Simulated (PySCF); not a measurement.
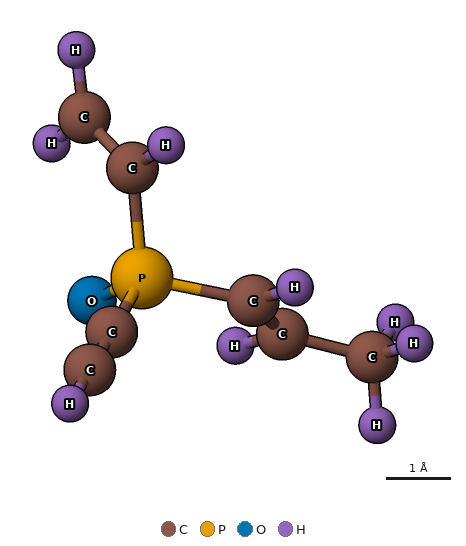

The structure (ball-and-stick view, seen at a tilt). Bond lengths as drawn: C–C 1.21 to 1.49 Å, C–H 1.08 to 1.10 Å, C–P 1.78 to 1.80 Å and O–P 1.50 Å.

## NMR shielding calculation of C7H9OP

The run: NMR shielding calculation of C7H9OP. Method and program: GIAO PBE0/pcSseg-1 NMR shielding, non-relativistic, gas phase (PySCF 2.14.0).

The geometry comes from this level: PBE0-D3(BJ)/def2-SVP. Figures and captions count atoms from 1; the log counts them from 0 in places.

### Log
```
coarse grid: 15896 points
cycle   1  E = -687.7910242968  dE =  1.295e+00  |g| = 9.558e-01  |ddm| = 4.112e+00
cycle   2  E = -687.1082259576  dE =  6.828e-01  |g| = 2.033e+00  |ddm| = 3.954e+00
cycle   3  E = -687.9579733794  dE = -8.497e-01  |g| = 2.867e-01  |ddm| = 3.274e+00
cycle   4  E = -687.9756706330  dE = -1.770e-02  |g| = 1.145e-01  |ddm| = 3.676e-01
cycle   5  E = -687.9773258962  dE = -1.655e-03  |g| = 8.105e-02  |ddm| = 1.360e-01
cycle   6  E = -687.9789508649  dE = -1.625e-03  |g| = 1.206e-02  |ddm| = 6.413e-02
cycle   7  E = -687.9789776555  dE = -2.679e-05  |g| = 6.149e-03  |ddm| = 1.240e-02
cycle   8  E = -687.9789870381  dE = -9.383e-06  |g| = 1.108e-03  |ddm| = 5.438e-03
final grid: 149944 points
cycle   9  E = -688.0459435005  dE = -2.589e-05  |g| = 1.075e-02  |ddm| = 3.760e-02
cycle  10  E = -688.0459111002  dE =  3.240e-05  |g| = 1.673e-02  |ddm| = 2.760e-02
cycle  11  E = -688.0459684207  dE = -5.732e-05  |g| = 2.982e-03  |ddm| = 1.948e-02
cycle  12  E = -688.0459701199  dE = -1.699e-06  |g| = 4.087e-04  |ddm| = 2.924e-03
cycle  13  E = -688.0459701450  dE = -2.519e-08  |g| = 2.695e-04  |ddm| = 5.771e-04
cycle  14  E = -688.0459701624  dE = -1.740e-08  |g| = 7.139e-05  |ddm| = 2.307e-04
cycle  15  E = -688.0459701636  dE = -1.152e-09  |g| = 2.554e-05  |ddm| = 6.098e-05
cycle  16  E = -688.0459701638  dE = -1.603e-10  |g| = 4.965e-06  |ddm| = 2.508e-05
```

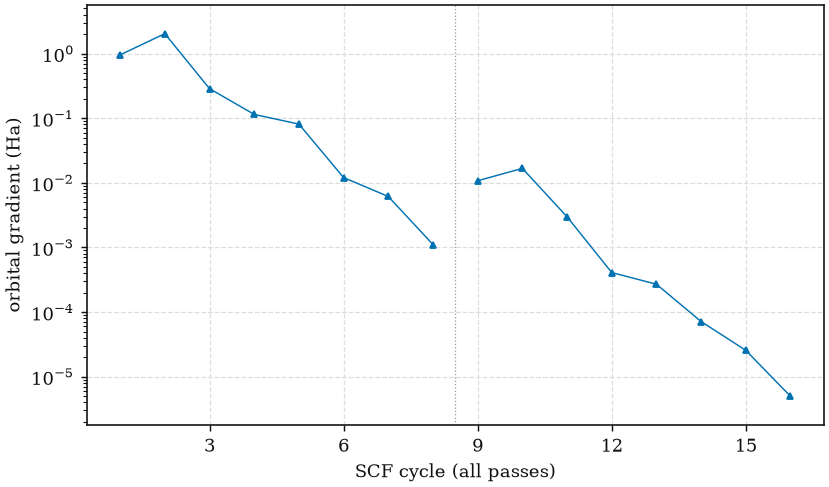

Convergence of the self-consistent field: orbital gradient against the SCF cycle. The dotted line marks the change from a coarse to the final integration grid. The first 8 cycles use a coarse grid, the final grid takes over at cycle 9, and the field converges after 16 cycles in all.

```
converged SCF energy = -688.0459701638

GIAO shielding tensors (ppm)
atom      isotropic    diamagn.    paramagn.     s11        s22        s33       span
  0 C       88.011     259.786    -171.775     17.988     18.563    227.483    209.496
  1 C      100.667     273.139    -172.472      0.445      4.946    296.610    296.165
  2 P      342.967     963.667    -620.699    256.419    259.886    512.597    256.178
  3 O      263.678     394.323    -130.645    167.263    283.682    340.091    172.828
  4 C       44.582     264.284    -219.702    -69.848     58.543    145.052    214.900
  5 C       40.614     253.540    -212.926    -88.000     33.052    176.790    264.791
  6 C       54.980     265.955    -210.975    -46.656     80.668    130.928    177.584
  7 C       26.411     257.471    -231.061   -101.996      9.537    171.692    273.688
  8 C      161.383     246.321     -84.937    145.321    155.776    183.052     37.730
  9 H       28.583      32.530      -3.947     24.142     24.178     37.430     13.288
 10 H       25.068      31.985      -6.917     23.075     24.605     27.525      4.450
 11 H       24.814      27.424      -2.610     21.665     24.579     28.200      6.535
 12 H       24.369      29.996      -5.627     20.314     22.996     29.797      9.483
 13 H       25.588      34.410      -8.823     23.516     24.775     28.472      4.956
 14 H       24.158      33.270      -9.113     20.665     21.579     30.230      9.565
 15 H       29.335      28.625       0.710     25.471     28.972     33.561      8.090
 16 H       29.167      25.969       3.199     25.543     26.894     35.066      9.522
 17 H       29.218      26.781       2.437     25.545     26.943     35.166      9.621
```

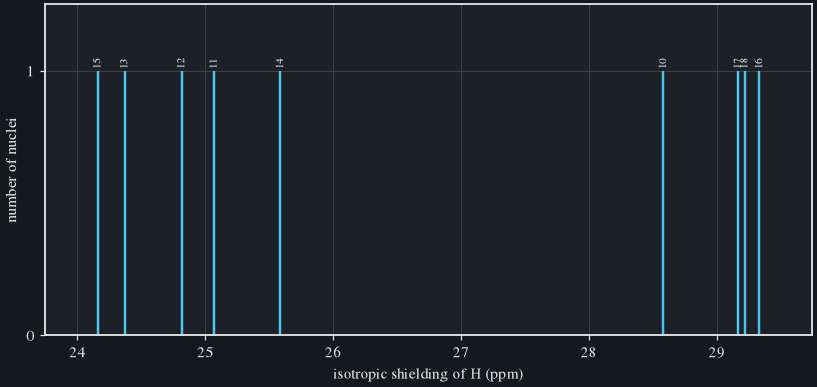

Isotropic shieldings of the hydrogen nuclei in this fixed geometry, labelled by atom number; shielding grows to the right, so chemical shift grows to the left. The least shielded is H15 (24.2 ppm), the most shielded H16 (29.3 ppm).

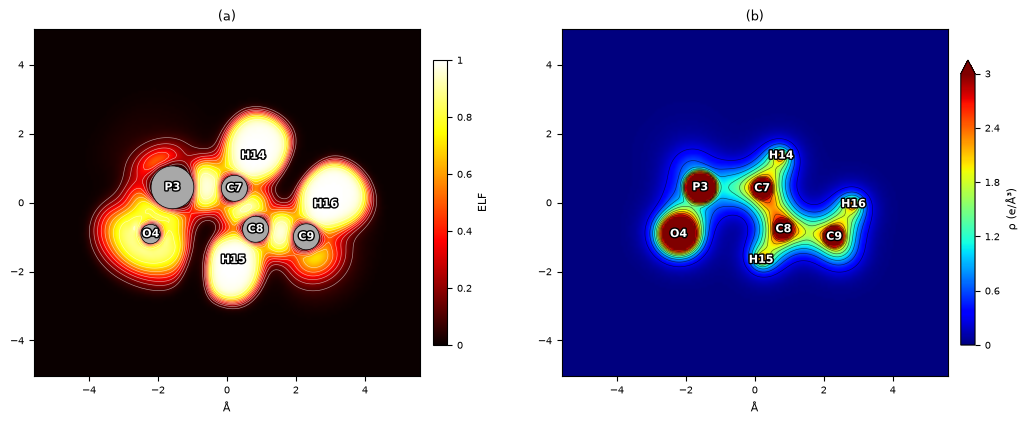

(a) ELF; (b) total electron density on the plane of atoms C8, C7 and H14. Grey discs, where drawn, cover atomic cores. Atoms in the plane: P, O, C and H. C–P (1.80 Å): ρ is about 1.2 e/Å³ halfway; the ELF peaks at about 0.95 between the atoms, which marks a shared electron pair.

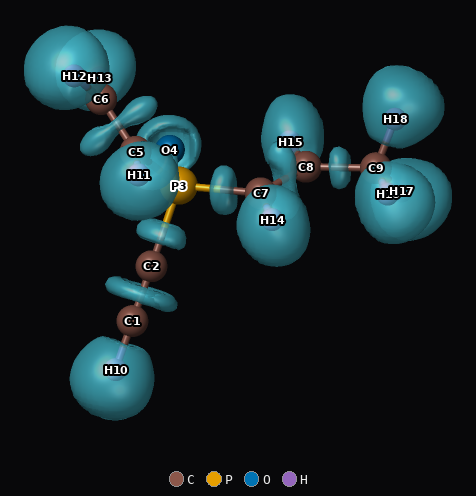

Isosurface of the ELF at 0.85 (cyan), seen at a tilt. Core shells and regions of very low density are left out. Values along some short contacts: C–C (1.21 Å): the ELF peaks at about 0.85 between the atoms; a double or triple bond.

This output came from the following input.

### Input file
```
{"job": {"kind": "nmr", "xc": "PBE0", "basis": "pcSseg-1"}, "charge": 0, "multiplicity": 1}
C      1.616035     3.093691     0.196428
C      1.224524     1.972930    -0.058868
P      0.658547     0.336606    -0.475909
O      0.739475    -0.017133    -1.927218
C      1.675834    -0.711048     0.583358
C      2.377279    -1.690150     0.010835
C     -1.006818     0.302572     0.196478
C     -2.012737    -0.038017    -0.617810
C     -3.449691    -0.119967    -0.239416
H      1.963848     4.087560     0.417366
H      1.693766    -0.523770     1.662993
H      3.007667    -2.367476     0.594752
H      2.330397    -1.829526    -1.074616
H     -1.169039     0.568433     1.247796
H     -1.748150    -0.275565    -1.657243
H     -3.618425     0.134429     0.816544
H     -4.051767     0.559558    -0.865129
H     -3.840050    -1.134658    -0.423646
```

The first line tells a small driver script what to run in PySCF; the rest is the geometry in Å.

Launched with:
```bash
OMP_NUM_THREADS=1 python <driver script> task.json out
```

### Results in brief

- outcome: converged
- total energy: −688.045970 hartree
- HOMO: −7.79 eV
- LUMO: −0.95 eV
- dipole moment: 3.71 D
- isotropic shielding, C: 26.4 to 161.4 ppm
- isotropic shielding, P: 343.0 ppm
- isotropic shielding, O: 263.7 ppm
- isotropic shielding, H: 24.2 to 29.3 ppm
- hardware: 1 CPU thread, shared host
- wall time: 41 s
- peak memory: 0.91 GiB

Hardware used: one thread of Arm Neoverse V2. The machine was shared with other jobs.
